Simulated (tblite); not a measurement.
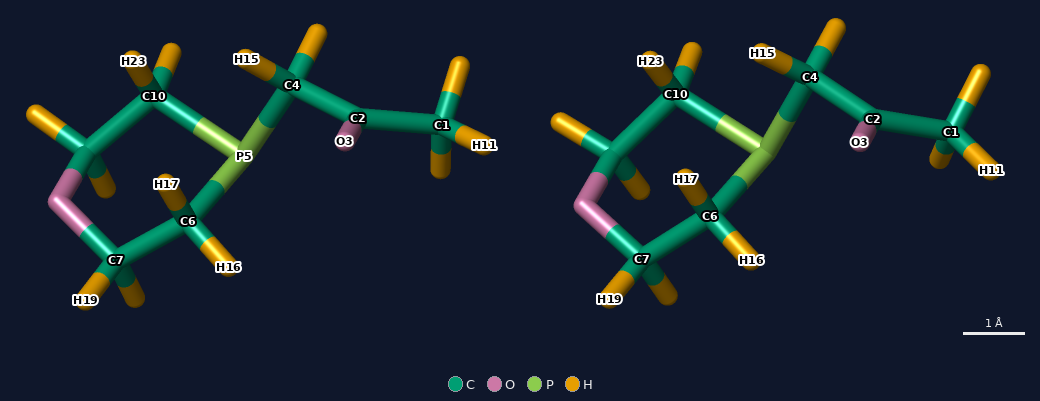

Two geometries of C$_{7}$H$_{13}$O$_{2}$P, drawn at one scale. One is the start of a relaxation, the other its converged end. Style: stick. Shown at a tilt.

Theory: GFN2-xTB geometry optimisation, gas phase (tblite). 

Question: Which one is relaxed?

Answer: The right one is the relaxed one. The atom that moves furthest after the best rigid fit is an H atom (0.55 Å). By element the largest moves are H 0.55 Å, C 0.23 Å, O 0.13 Å, P 0.10 Å. Near-neighbour distances that change, for instance: C–O 1.247 → 1.206 Å, C–O 1.434 → 1.406 Å, C–P 1.855 → 1.878 Å, C–H 1.109 → 1.093 Å. Bond angles that change, for instance: C–C–P 116.7° → 107.8°, H–C–H 106.2° → 110.5°, C–C–H 107.5° → 111.1°. After 73 geometry steps the energy has fallen by 5.31 kcal/mol.
